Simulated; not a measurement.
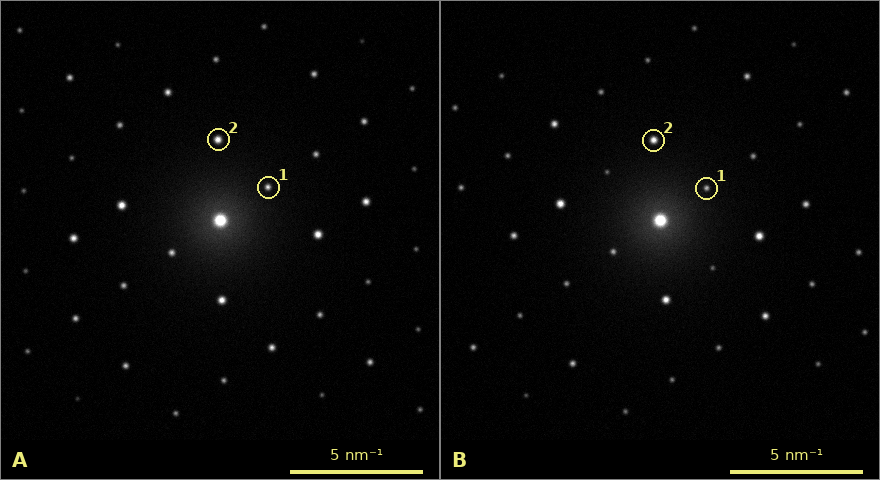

Kinematic electron diffraction patterns (300 kV, B = 0.5 Å², same scale) along [011] of the run's own cell, for the start and the end of one relaxation of SrPb with the program, DFT PBEsol, scalar-relativistic, plane waves, PAW. k mesh 8×8×8. The start is a known structure type, and the relaxation ends in the nearest stationary point of its symmetry, not necessarily the ground state. Spot 1 is -1 0 0 and spot 2 is 0 -1 1 in both.

Start structure:

```
CELL_PARAMETERS angstrom
2.41155 -6.37261 0.00000
2.41155 6.37261 0.00000
0.00000 0.00000 4.75249
ATOMIC_POSITIONS crystal
Sr 0.85475 0.14525 0.25000
Sr 0.14525 0.85475 0.75000
Pb 0.56400 0.43600 0.25000
Pb 0.43600 0.56400 0.75000
```

Which pattern belongs to the start structure, and which to the relaxed one?

Answer. A is the start: its cell gives d(1) = 4.511 Å, d(2) = 3.272 Å and an angle of 57.1°. B is the relaxed structure, with d(1) = 4.649 Å (+3.1 %), d(2) = 3.278 Å (+0.2 %) and 60.0°.

Name reflections whose intensity changes strongly on relaxation.

Answer. 1 -1 1 comes into sight; 1 -2 2 goes from 35 to 6.9 % of the strongest spot; 3 0 0 goes from 21 to 4.6 % of the strongest spot; 2 -2 2 goes from 14 to 37 % of the strongest spot.

What did the relaxation do to the structure and the energy?

Answer. The volume changed by -3.1 % to 35.39 Å³ an atom; with the mean shift removed, the atoms moved by up to 0.25 Å relative to the cell (Pb most); the space group stayed Cmcm (No. 63); the free energy fell by 110 meV an atom. Relaxed cell: a = 6.587 Å, b = 6.587 Å, c = 4.623 Å, α = 90.00°, β = 90.00°, γ = 135.10°.

Run time: the PBEsol cell relaxation behind this (4 atoms in its input) took 35 s (wall time) on 4 threads of Arm Neoverse V2, with a peak memory of 0.69 GiB. Command: `dft run input.yaml --threads 4 --pin off --max-ram 8192MiB --backend cpu --events-out ev --progress --plain --runs-dir out`. The host was shared with other jobs. The program was a development build.
